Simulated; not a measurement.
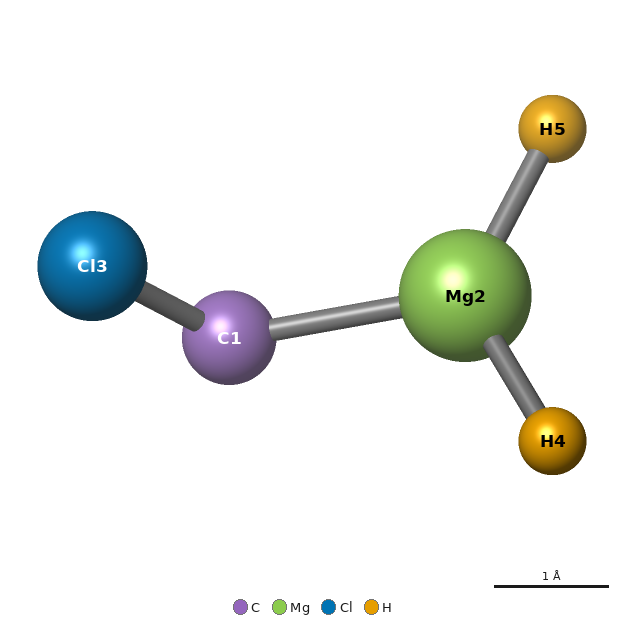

Numbered structure. State: charge −1, singlet. Computed geometry: PBE0-D4/def2-TZVPD optimisation. No frequency run is at hand to confirm it as a minimum.

List the bonds and their lengths.

```json
{"bond": "C1–Mg2", "length (Å)": "2.205"}
{"bond": "C1–Cl3", "length (Å)": "1.725"}
{"bond": "Mg2–H4", "length (Å)": "1.789"}
{"bond": "Mg2–H5", "length (Å)": "1.789"}
```

The PBE0-D4/def2-TZVPD run behind this (5 atoms in its input) took 20 s on 2 threads of Arm Neoverse V2. The host was shared, so the time is rough. The program was a development build.
